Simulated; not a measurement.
# From PBEsol to G0W0: WSeTe/WSeTe (multilayer of trigonal-prismatic sheets), part 2 of 2

Aim: the quasiparticle gap of WSeTe/WSeTe (multilayer of trigonal-prismatic sheets), starting from PBEsol.

PBEsol, then G0W0 on it, plane waves, PAW. Known limits of the many-body steps: not at the basis limit; coarse mesh for a sheet; no spin-orbit coupling.

So far: The structure; Relaxing the structure.

### 3. The PBEsol band structure

Levels along a band path, at the cheap level, show where the edges lie and whether the meshes to come will hold them.

This step: DFT, PBEsol, plane waves, PAW; PAW set soft_1.

The cell differs from the one that the last finished run ended in (c 47.500 → 43.100 Å).

The input, input.yaml:

```yaml
crystal:
  lattice:
    - [3.3381685481, 0.0, 0.0]
    - [-1.6690842741, 2.8909387648, 0.0]
    - [0.0, 0.0, 43.1]
  atoms:
    - { symbol: W, position: [0.3333333333, 0.6666666667, 0.4280270667] }
    - { symbol: Se, position: [0.6666666667, 0.3333333333, 0.4658716823] }
    - { symbol: Te, position: [0.6666666667, 0.3333333333, 0.3844473723] }
    - { symbol: W, position: [0.6666666667, 0.3333333333, 0.5777427497] }
    - { symbol: Se, position: [0.3333333333, 0.6666666667, 0.6155526277] }
    - { symbol: Te, position: [0.3333333333, 0.6666666667, 0.5340792622] }
  periodic: [true, true, false]
kpoints:
  mp_grid: { grid: [6, 6, 1] }
  band_path:
    path:
      - [0, 0, 0]
      - [0.5, 0, 0]
      - [0.3333333333333, 0.3333333333333, 0]
      - [0, 0, 0]
    npoints: 10
hamiltonian:
  xc: pbesol
  pseudopotentials: { kind: paw, paw: { folder: soft_1 }, xc_functional: pbe }
scf:
  occupations: { method: fermi_dirac, width: 0.02 }
  n_extra_bands: 6
output:
  eigenvalues: true
  forces: true
  stress: true
  write_density: true
  write_potential: true
  elf: true
  volumetric_format: npy
```

On the command line:

```console
dft run input.yaml --threads 4 --pin off --max-ram 17510MiB --backend cpu --events-out ev --progress --plain --runs-dir out
```

Numbers of over 12 decimals in the logs are rounded to 6 here.

The program printed:

```text
[...]
Crystal: 6 atoms, lattice volume = 415.934 Å³
Basis set: ecut = 420 eV, 8245 PW (Γ), exchange–correlation on 48×48×600 points (8 copies of the dense FFT grid, shifted against one another)
Bands: 52, of which v1, the nominal top of the filled ones, is band 46 counted from 1 (45 counted from 0)
Symmetry: 6 space group operations
[...]
k-points: 7 of 36 (time reversal used)
[...]
SCF iter   1: F=—  HF=-45169.463557 eV  |F-HF|=—  |Δ(HF+E_count)|=         —  Δρ=1.81e-2  dr2=5.39e0  ethr=3.10e-3  ⟨swp⟩=13.3  Hψ=2155  notcnv=0
[...]
SCF iter  15: F=-45168.546839 eV  HF=-45168.546839 eV  |F-HF|=2.67e-8  |Δ(HF+E_count)|=   1.60e-8  Δρ=2.35e-6  dr2=5.59e-8  ethr=1.09e-10  ⟨swp⟩=27.6  Hψ=4225  notcnv=0
SCF 1 converged in 15 iterations: F = -45168.546839 eV  dr2 = 5.59e-8
[...]
NSCF: frozen V_eff on 31 k-points
WARN: The output density's exchange-correlation potential varies sharply where the density is thin. Do not read a vacuum level from v_tot or v_xc, or from such a field of the output density. On a cell that repeats whose density bears no net charge and no dipole along the vacuum's axis use v_es (v_loc + v_h of the components); under efield.dipole_correction with no amplitude use v_es + v_field, which holds any externa [...]
SCF converged after 15 iterations
Free energy (F): -45168.546839 eV
[...]
Internal energy: -45168.546839 eV  (E = F + TS)
E sigma→0 (E₀):  -45168.546839 eV
Fermi energy:    -4.241965 eV
[...]
--- Forces (eV/Å), atoms counted from 1 ---
  atom   1  W      0.00000000     0.00000000    -0.08874885
  atom   2  Se    -0.00000000     0.00000000    -0.03354498
  atom   3  Te    -0.00000000     0.00000000    -0.12060320
  atom   4  W      0.00000000     0.00000000     0.10135500
  atom   5  Se     0.00000000     0.00000000     0.08900874
  atom   6  Te     0.00000000    -0.00000000     0.05255414
  max |Σ_I F_I| component: 2.09e-5 eV/Å
--- 2D stress c σ (N/m, compression-positive) ---
        4.359870      -0.000000       0.000000
       -0.000000       4.359870       0.000000
        0.000000       0.000000       0.000000
  P = ½ c Tr σ = 4.3599 N/m
--- Band table (eV; the first three rows and the last of 7) ---
  k-point 0: bands = [... 42 lower, -5.3869, -5.3869, -5.2930, -4.6617, -2.2156 (-2.2156°), -2.2156 (-2.2156°), -1.5846 (-1.5846°), -1.5846 (-1.5846°), ... 2 higher]
  k-point 1: bands = [... 42 lower, -6.0360, -5.7326, -5.3888, -5.1546, -2.9163, -2.5114, -2.3632, -2.2453, ... 2 higher]
  k-point 2: bands = [... 42 lower, -6.2610, -5.8972, -5.8409, -5.3393, -3.4136, -2.8903, -2.7938, -2.3208, ... 2 higher]
  k-point 6: bands = [... 42 lower, -7.3034, -6.7834, -5.2753, -4.7408, -3.5797, -3.0909, -3.0398, -2.1600, ... 2 higher]
  ° read free of the cell's end (the report's vacuum.weakly_bound_levels)
```

Wall time 18 s (4 threads of Arm Neoverse V1, shared host); peak memory 1.1 GiB.

In the SCF lines HF is the Harris–Foulkes energy and dr2 the Hartree energy of the density residual, in eV; the loop may stop once dr2 is under the threshold and the program's other checks hold. Hψ counts applications of the Hamiltonian.

Numbers from this step:

```
filled bands                    : 46
gap                             : 0.8185 eV
valence top at                  : Γ
conduction bottom at            : k = (0.200, 0.200, 0.000)
least direct gap                : 1.161 eV
cell height                     : 43.1 Å
thickness between outer atoms   : 9.961 Å
ionisation potential (top face) : 5.264 eV
electron affinity (top face)    : 4.446 eV
```

The gap is indirect, with the least direct gap 0.34 eV higher.

Electronic bands along the path, in eV, zero at the top of the highest nominally filled band:

| point | band 43 | band 44 | band 45 | band 46 | band 47 | band 48 | band 49 | band 50 |
| --- | --- | --- | --- | --- | --- | --- | --- | --- |
| Γ | -0.73 | -0.73 | -0.63 | 0.00 | 2.45 | 2.45 | 3.08 | 3.08 |
| M | -1.59 | -1.00 | -1.00 | -0.40 | 1.74 | 1.85 | 2.39 | 2.48 |
| K | -2.64 | -2.12 | -0.61 | -0.08 | 1.08 | 1.57 | 1.62 | 2.50 |
| Γ | -0.73 | -0.73 | -0.63 | 0.00 | 2.45 | 2.45 | 3.08 | 3.08 |

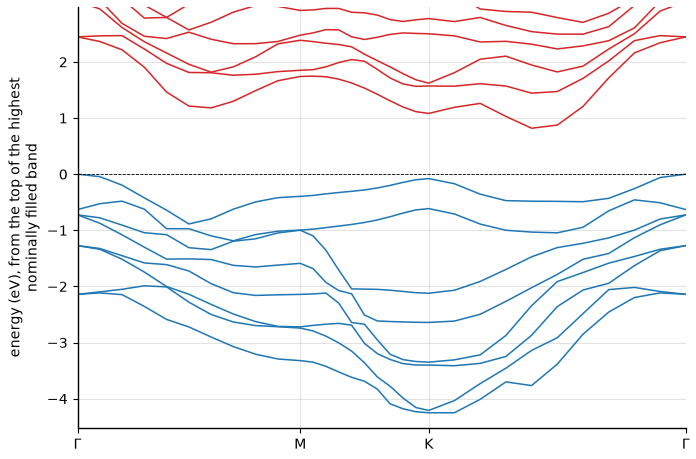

Electronic bands along the path; lines of filled and empty bands in two colours.

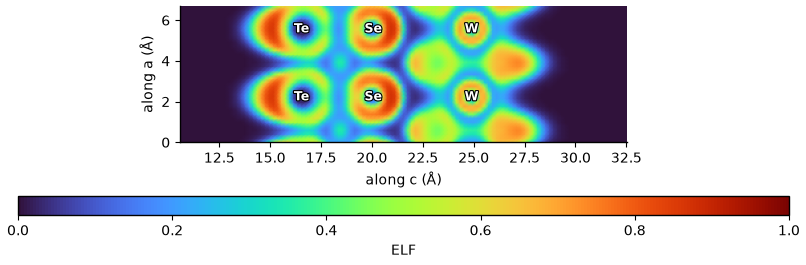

ELF in the ca plane at fractional y = 0.333, with atoms of Se and Te and W within 0.2 Å of it. It is the smooth field of the valence electrons, not physical close to the nuclei. The far vacuum is left out of the map.

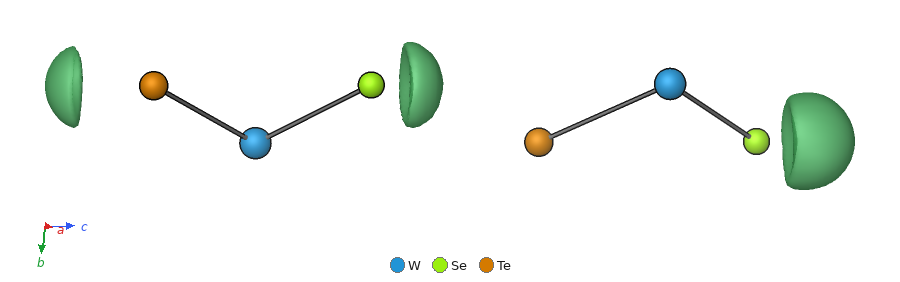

Surface of ELF = 0.82.

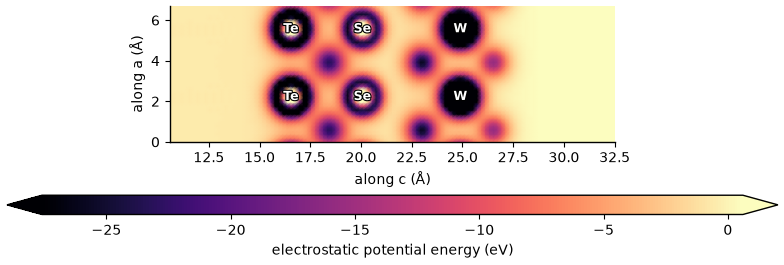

Electrostatic potential energy in the ca plane at fractional y = 0.333, with atoms of Se and Te and W within 0.2 Å of it. With pseudopotentials it is smooth inside the atoms' cores, unlike the true potential. The far vacuum is left out of the map.

### 4. The quasiparticle correction

Now the one-shot GW correction: screening in the RPA, then the self-energy of the levels asked for. This step takes PAW set soft_1 files.

This step: G0W0 on PBEsol, plane waves, PAW; PAW set soft_1.

input.yaml, the sections that differ from step 3:

```yaml
kpoints:
  mp_grid: { grid: [6, 6, 1] }
scf:
  occupations: { method: fixed }
  convergence: { dr2_threshold: 1.0e-10 }
gw:
  n_empty_bands: 494
  ecut_chi: 65.0
  qp_bands: [v2, c2]
  qp_kpoints: band_edges
  screening: { model: contour_deformation }
# crystal, hamiltonian: as in step 3
# output: removed
```

The program printed:

```text
[...]
Crystal: 6 atoms, lattice volume = 415.934 Å³
Basis set: ecut = 420 eV, 8245 PW (Γ)
Bands: 56, of which v1, the nominal top of the filled ones, is band 46 counted from 1 (45 counted from 0)
Symmetry: 6 space group operations
[...]
k-points: 7 of 36 (time reversal used)
[...]
SCF iter   1: F=—  HF=-45169.456219 eV  |F-HF|=—  |Δ(HF+E_count)|=         —  Δρ=1.79e-2  dr2=5.36e0  ethr=3.10e-3  ⟨swp⟩=6.7  Hψ=1740  notcnv=0  defer=52
[...]
SCF iter  20: F=-45168.546844 eV  HF=-45168.546844 eV  |F-HF|=3.42e-10  |Δ(HF+E_count)|=  1.82e-10  Δρ=4.33e-8  dr2=1.11e-11  ethr=1.00e-12  ⟨swp⟩=24.0  Hψ=2305  notcnv=0
SCF 1 converged in 20 iterations: F = -45168.546844 eV  dr2 = 1.11e-11
[...]
G₀W₀ screening: q 1/7
[... further progress lines ...]
SCF converged after 20 iterations
Free energy (F): -45168.546844 eV
[...]
Internal energy: -45168.546844 eV  (E = F + TS)
E sigma→0 (E₀):  -45168.546844 eV
Fermi energy:    -4.661669 eV
[...]
--- Band table (eV; the first three rows and the last of 7) ---
  k-point 0: bands = [... 42 lower, -5.3868, -5.3868, -5.2930, -4.6617, -2.2155 (-2.2155°), -2.2155 (-2.2155°), -1.5846 (-1.5846°), -1.5846 (-1.5846°), ... 6 higher]
  k-point 1: bands = [... 42 lower, -6.0359, -5.7326, -5.3887, -5.1546, -2.9163, -2.5113, -2.3632, -2.2452, ... 6 higher]
  k-point 2: bands = [... 42 lower, -6.2610, -5.8972, -5.8409, -5.3393, -3.4135, -2.8903, -2.7937, -2.3208, ... 6 higher]
  k-point 6: bands = [... 42 lower, -7.3033, -6.7834, -5.2752, -4.7408, -3.5797, -3.0908, -3.0398, -2.1600, ... 6 higher]
  ° read free of the cell's end (the report's vacuum.weakly_bound_levels)
--- G₀W₀: contour deformation, 7 samples at zero and on the imaginary axis and 1 off it, 36 q-points, 494 empty bands' worth ---
  eigenvalues of the whole cell's RPA ε∞ on this k-mesh (on a slab, of 1 + 4πα/V) = 1.2706, 6.1402, 6.1402; static W/v taken at q = 0 is 0.315782
  gw.qp_kpoints: band_edges: 7 of 7 stored k-points solved, in 1 pass; an edge of the gap read off the rows below is read off those points alone
    ik  band        ε_KS         Σx   Σc(E_QP)       V_xc       Z   E_QP_lin       E_QP  E_QP is
     0    45     -5.2930   -17.4880     1.2036   -16.2182  0.7385    -5.3592    -5.3591  root
     0    46     -4.6617   -18.6453     0.6204   -18.1366  0.7453    -4.5501    -4.5498  root
     0    47     -2.2155   -13.8851    -3.7061   -18.1595  0.7378    -1.6367    -1.6473  root
     0    48     -2.2155   -13.8851    -3.7061   -18.1595  0.7378    -1.6367    -1.6473  root
     1    45     -5.3887   -17.9365     1.2188   -16.6904  0.7492    -5.4161    -5.4160  root
     1    46     -5.1546   -18.4692     1.0882   -17.4123  0.7334    -5.1233    -5.1233  root
     1    47     -2.9163   -12.8240    -3.5600   -16.9026  0.7451    -2.3893    -2.3977  root
     1    48     -2.5113   -13.3902    -3.7618   -17.7384  0.7464    -1.9150    -1.9250  root
     2    45     -5.8409   -18.1067     1.4361   -16.6620  0.7217    -5.8496    -5.8496  root
     2    46     -5.3393   -18.3610     1.3225   -17.0323  0.7459    -5.3456    -5.3456  root
     2    47     -3.4135   -13.3256    -3.6583   -17.5087  0.7418    -2.8812    -2.8887  root
     2    48     -2.8903   -14.9789    -3.8416   -19.4124  0.7278    -2.2877    -2.2983  root
     3    45     -5.6580   -17.4509     1.4434   -15.9142  0.7340    -5.7516    -5.7514  root
     3    46     -5.0569   -17.4682     1.3191   -16.0833  0.7570    -5.1228    -5.1227  root
     3    47     -2.9210   -12.5514    -3.9535   -17.0162  0.7370    -2.4016    -2.4098  root
     3    48     -2.8113   -16.3784    -4.2779   -21.3229  0.7154    -2.1286    -2.1447  root
     4    45     -5.7071   -18.8027     1.1898   -17.6583  0.7365    -5.6617    -5.6617  root
     4    46     -5.1463   -18.7969     1.1696   -17.6694  0.7352    -5.1043    -5.1042  root
     4    47     -3.7871   -13.2102    -3.2430   -16.9394  0.7498    -3.2956    -3.3009  root
     4    48     -3.1894   -13.4709    -3.4923   -17.5156  0.7481    -2.6295    -2.6372  root
     5    45     -5.6020   -17.8027     0.9242   -16.9034  0.7386    -5.5770    -5.5770  root
     5    46     -5.0528   -17.7732     0.8727   -16.9359  0.7390    -5.0174    -5.0174  root
     5    47     -3.3502   -13.9635    -3.6041   -18.0959  0.7390    -2.8143    -2.8221  root
     5    48     -2.8327   -13.7072    -3.6912   -17.9402  0.7417    -2.2832    -2.2910  root
     6    45     -5.2752   -17.6813     0.5412   -17.1986  0.7380    -5.2167    -5.2167  root
     6    46     -4.7408   -17.5691     0.4189   -17.2413  0.7399    -4.6498    -4.6496  root
     6    47     -3.5797   -15.2602    -3.7125   -19.5884  0.7323    -2.9539    -2.9639  root
     6    48     -3.0908   -12.8322    -3.5634   -16.8906  0.7503    -2.5900    -2.5959  root
```

The job ended after 13 min (4 threads; peak memory 5.9 GiB; 49 min of CPU time).

Numbers from this step:

```
bands summed                                 : 540
plane waves in the screening matrix          : 489
q-points in the mesh                         : 36
G0W0 gap on the mesh                         : 1.249 eV
k of the valence top                         : 0, 0, 0
k of the conduction bottom                   : 0.1667, 0.1667, 0
starting gap on the mesh                     : 0.8746 eV
Z at the valence top                         : 0.7453
Z at the conduction bottom                   : 0.7498
least direct G0W0 gap on the computed points : 1.686 eV
```

The gap on the mesh goes from 0.87 eV to 1.25 eV, a correction of +0.37 eV. Between the two edge states, bare exchange in place of the xc potential would open the gap by 4.24 eV, and correlation takes back 3.86 eV. The start differs from the 0.82 eV found before because this mesh misses an edge.

Limits: finite bands, cutoff and mesh; coarse mesh for a sheet; no spin-orbit coupling. v1 is the top filled band, c1 the lowest empty one. Levels before and after the correction, in eV, zero at the valence-band top of each column:

|  | conduction bottom | valence top |
| --- | --- | --- |
| Kohn-Sham | 0.87 | 0.00 |
| G0W0 | 1.25 | 0.00 |

|  | level | occupation | energy (eV) |
| --- | --- | --- | --- |
| Kohn-Sham | Γ v2 | 2 | -0.631 |
| Kohn-Sham | Γ v1 | 2 | 0.000 |
| Kohn-Sham | Γ c1-c2 | 0 | 2.446 |
| Kohn-Sham | (0.167 0.167 0) v2 | 2 | -1.045 |
| Kohn-Sham | (0.167 0.167 0) v1 | 2 | -0.485 |
| Kohn-Sham | (0.167 0.167 0) c1 | 0 | 0.875 |
| Kohn-Sham | (0.167 0.167 0) c2 | 0 | 1.472 |
| G0W0 | Γ v2 | 2 | -0.809 |
| G0W0 | Γ v1 | 2 | 0.000 |
| G0W0 | Γ c1-c2 | 0 | 2.903 |
| G0W0 | (0.167 0.167 0) v2 | 2 | -1.112 |
| G0W0 | (0.167 0.167 0) v1 | 2 | -0.554 |
| G0W0 | (0.167 0.167 0) c1 | 0 | 1.249 |
| G0W0 | (0.167 0.167 0) c2 | 0 | 1.913 |

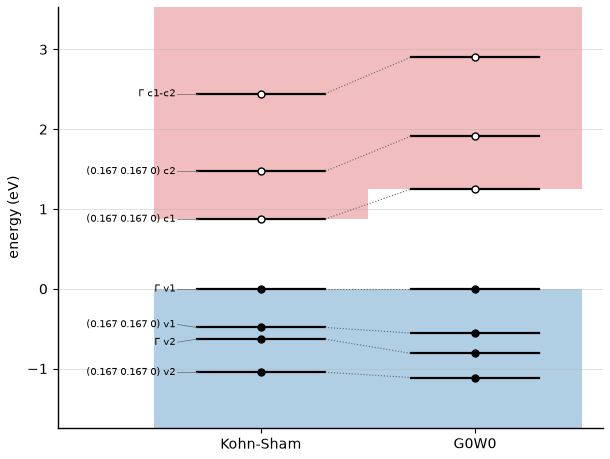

Levels before and after the correction. Shaded: valence and conduction bands. Filled marks are occupied levels, open marks empty ones.

How the two edges are built up, in eV (the quasiparticle level is the starting level plus Σx plus Σc less Vxc):

| run | edge | start | Σx | Σc | Vxc | Z | QP |
| --- | --- | --- | --- | --- | --- | --- | --- |
| G0W0 | valence top | -4.66 | -18.65 | 0.62 | -18.14 | 0.75 | -4.55 |
| G0W0 | conduction bottom | -3.79 | -13.21 | -3.24 | -16.94 | 0.75 | -3.30 |

The mesh misses an edge: the PBEsol gap is 0.87 eV on it and 0.82 eV over path and its own mesh together. Taking the shift of +0.37 eV as rigid gives 1.19 eV for the zone.

### 5. Spin-orbit coupling

The many-body steps leave out spin-orbit coupling, so its effect is taken from a two-component run, with twice the bands.

This step: DFT, PBEsol with spin-orbit coupling, plane waves, PAW; PAW set soft_1.

input.yaml: that of step 4 with these lines changed.

```diff
@@ -15,13 +15,25 @@
   mp_grid: { grid: [6, 6, 1] }
+  band_path:
+    path:
+      - [0.0, 0.0, 0.0]
+      - [0.5, 0.0, 0.0]
+      - [0.3333333333, 0.3333333333, 0.0]
+      - [0.2, 0.2, 0.0]
+    npoints: 1
 hamiltonian:
   xc: pbesol
-  pseudopotentials: { kind: paw, paw: { folder: soft_1 }, xc_functional: pbe }
+  pseudopotentials: { kind: paw_fr, paw: { folder: soft_1 }, xc_functional: pbe }
 scf:
-  occupations: { method: fixed }
-  convergence: { dr2_threshold: 1.0e-10 }
-gw:
-  n_empty_bands: 494
-  ecut_chi: 65.0
-  qp_bands: [v2, c2]
-  qp_kpoints: band_edges
-  screening: { model: contour_deformation }
+  occupations: { method: fermi_dirac, width: 0.02 }
+  n_extra_bands: 12
+magnetization:
+  noncollinear: true
+  spin_orbit: true
+output:
+  eigenvalues: true
+  forces: true
+  stress: true
+  write_density: true
+  write_potential: true
+  elf: true
+  volumetric_format: npy
```

The program printed:

```text
[...]
non-collinear run that drives no moment, with spin-orbit: no starting moment large enough to seed its density (crystal.atoms[].spin), no starting occupations that ask for one, no magnetisation constraint and no magnetic field, so the semilocal B_xc is pinned to zero
Crystal: 6 atoms, lattice volume = 415.934 Å³
Basis set: ecut = 420 eV, 8245 PW (Γ), exchange–correlation on 48×48×600 points (8 copies of the dense FFT grid, shifted against one another)
Bands: 104, of which v1, the nominal top of the filled ones, is band 92 counted from 1 (91 counted from 0)
Symmetry: 6 space group operations + 6 with time reversal
[...]
k-points: 7 of 36 (time reversal used)
Projection manifold: j_resolved (fully-relativistic pseudo-atomic orbitals)
[...]
SCF iter   1: F=—  HF=-45223.329739 eV  |F-HF|=—  |Δ(HF+E_count)|=         —  Δρ=1.81e-2  dr2=5.14e0  dr2_m=0.00e0 (ungated)  ethr=3.10e-3  |M|=0.00e0 ∫|m|=0.00e0 μB  |m|>n=0.0e0 m-floor=0.0e0 τ_xc=0.0e0  β_m=0.30  ⟨swp⟩=11.6  Hψ=4692  notcnv=0
[...]
spin=Noncollinear: Resta preconditioning applied to the charge; magnetization (m_x, m_y, m_z) channels mix plain (no charge-response kernel on spin).
SCF iter   2: F=—  HF=-45222.702052 eV  |F-HF|=—  |Δ(HF+E_count)|=   6.28e-1  Δρ=1.33e-2  dr2=1.43e0  dr2_m=0.00e0 (ungated)  ethr=3.10e-3  |M|=0.00e0 ∫|m|=0.00e0 μB  |m|>n=0.0e0 m-floor=0.0e0 τ_xc=0.0e0  β_m=0.49  ⟨swp⟩=4.0  Hψ=1100  notcnv=0  defer=42
[...]
site 1: m = (+0.0000, +0.0000, +0.0000) μB, |m| = 0.0000 μB  (R = 1.04 Å)
  site 2: m = (+0.0000, +0.0000, +0.0000) μB, |m| = 0.0000 μB  (R = 1.11 Å)
  site 3: m = (+0.0000, +0.0000, +0.0000) μB, |m| = 0.0000 μB  (R = 1.04 Å)
  site 4: m = (+0.0000, +0.0000, +0.0000) μB, |m| = 0.0000 μB  (R = 1.04 Å)
  site 5: m = (+0.0000, +0.0000, +0.0000) μB, |m| = 0.0000 μB  (R = 1.11 Å)
Free energy (F): -45222.422163 eV
[...]
Internal energy: -45222.422163 eV  (E = F + TS)
E sigma→0 (E₀):  -45222.422163 eV
Fermi energy:    -4.186619 eV
[...]
--- Forces (eV/Å), atoms counted from 1 ---
  atom   1  W      0.00000000     0.00000000    -0.07809993
  atom   2  Se    -0.00000000    -0.00000000    -0.01576487
  atom   3  Te    -0.00000000     0.00000000    -0.14560156
  atom   4  W     -0.00000000     0.00000000     0.11419977
  atom   5  Se     0.00000000     0.00000000     0.10258983
  atom   6  Te     0.00000000    -0.00000000     0.02270913
  max |Σ_I F_I| component: 3.24e-5 eV/Å
--- 2D stress c σ (N/m, compression-positive) ---
        4.357424      -0.000000       0.000000
       -0.000000       4.357424       0.000000
        0.000000       0.000000       0.000000
  P = ½ c Tr σ = 4.3574 N/m
--- Band table (eV; the first three rows and the last of 7) ---
  k-point 0: bands = [... 88 lower, -5.2111, -5.2111, -4.5642, -4.5642, -2.3235 (-2.3235°), -2.3235 (-2.3235°), -2.0882 (-2.0882°), -2.0882 (-2.0882°), ... 8 higher]
  k-point 1: bands = [... 88 lower, -5.3790, -5.3176, -5.1373, -5.0370, -2.9575, -2.8665, -2.5394, -2.4970, ... 8 higher]
  k-point 2: bands = [... 88 lower, -5.8394, -5.7934, -5.2990, -5.2534, -3.5004, -3.2930, -2.8832, -2.8793, ... 8 higher]
  k-point 6: bands = [... 88 lower, -5.4542, -5.0890, -4.8753, -4.5355, -3.6541, -3.5719, -3.1751, -3.0386, ... 8 higher]
  ° read free of the cell's end (the report's vacuum.weakly_bound_levels)
[key lines of the parts left out:]
SCF converged after 12 iterations
Magnetization: |M| = 0.0000 μB,  M = (+0.0000, +0.0000, +0.0000) μB
```

Wall time 67 s (4 threads); peak memory 3.2 GiB; 4.4 min of CPU time.

This step gave:

```
gap                             : 0.6232 eV
valence top at                  : K
conduction bottom at            : k = (0.200, 0.200, 0.000)
least direct gap                : 0.8814 eV
cell height                     : 43.1 Å
thickness between outer atoms   : 9.961 Å
ionisation potential (top face) : 5.135 eV
electron affinity (top face)    : 4.512 eV
```

The gap stands −0.20 eV against PBEsol, and the valence top moves to (0.333, 0.333, 0.000).

With spin-orbit coupling the PBEsol gap goes from 0.819 eV to 0.623 eV, a change of −0.195 eV, read at the same corners and edge points and on the mesh. Added to the G0W0 gap, 1.193 eV (1.249 eV on the mesh, less 0.056 eV for edges off it), it gives 0.998 eV.

### 6. Outcome

* PBEsol gap: 0.82 eV, indirect
* G0W0 gap on the mesh: 1.25 eV, from k = Γ to k = (0.167, 0.167, 0.000)
* G0W0 gap over the zone (rigid shift): 1.19 eV
* with the spin-orbit change: 1.00 eV
* GW settings: 6×6×1 mesh, 494 empty bands, screening to 65 eV, PAW set soft_1 files
* known limits: not at the basis limit; coarse mesh for a sheet

What this shows: G0W0 changes the gap by +0.37 eV, from 0.87 eV to 1.25 eV on the mesh: the valence edge shifts by +0.11 eV and the conduction edge by +0.49 eV on the run's own scale; in a sheet such absolute shifts are far from their band limit. Z is 0.75 and 0.75 at the edges, as usual for well-defined quasiparticles. The GW step took 13 min, about 44 times the 18 s of the PBEsol step. The run is at finite bands, cutoff and mesh; with a second rung (250 bands and 36 eV gave 1.20 eV, 540 bands and 65 eV 1.25 eV), a line in one over the bands estimates the limit at 1.29 eV on this mesh. The coupling also moves a band edge to another k point, so its change of the gap does not carry over to G0W0 exactly. The mesh in the plane is coarse for a sheet; gap and any exciton binding can still move on denser ones.

[Paths, hosts, dates, memory and timing lines, banners, echoed tables and standing remarks are left out of the program output.]

[Logs are printed without paths, hosts, clocks, repeated set-up lines and the standing remarks that a program may print on its own settings, such as how far it seeks lower states.]

[Runs of the session that timed out or met a known fault of the program may be left out.]

[Cells called generated may have been cut or substituted from an entry of the Crystallography Open Database or the Materials Project.]

[Hosts, paths, dates, database ids (printed as entryN), source tags and the programs' standing remarks are cut or masked in the printed files.]
